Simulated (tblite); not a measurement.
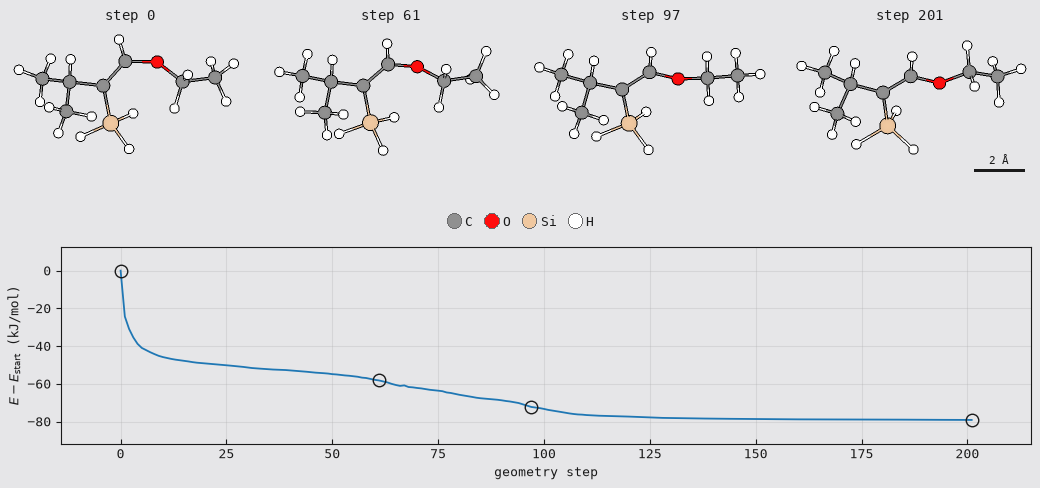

Frames of a relaxation of C7H16OSi, marked on the history of the run. A ball-and-stick model, seen at a tilt.

These are results of GFN2-xTB geometry optimisation, gas phase (tblite), not measurements. 

### What happens along the run?

An H atom moves most after the best rigid fit: 1.80 Å. Largest moves by element: H 1.80 Å, O 0.86 Å, C 0.67 Å, Si 0.33 Å. Among the contacts that change: C–Si 1.822 → 1.883 Å, C–H 1.127 → 1.087 Å, C–C 1.493 → 1.529 Å, C–O 1.393 → 1.363 Å. Bond angles that change, for instance: C–C–Si 124.6° → 115.3°, Si–C–C 117.5° → 124.0°, C–O–C 122.8° → 116.9°. Among other motions, groups turn about C–O by about 85°, C–C by about 50°, C–Si by about 30°. After 201 geometry steps the energy has fallen by 79.1 kJ/mol. From step 0 to 61: H atoms move most (0.76 Å), energy −58.2 kJ/mol. From step 61 to 97: H atoms move most (0.89 Å), energy −14.1 kJ/mol. From step 97 to 201: an H atom moves most (0.63 Å), energy −6.89 kJ/mol.

Time and hardware: the GFN2-xTB geometry optimisation behind this (25 atoms in its input) took 3.4 s on one thread of Arm Neoverse N1, with a peak memory of 0.18 GiB. The host was shared, so the time is rough.
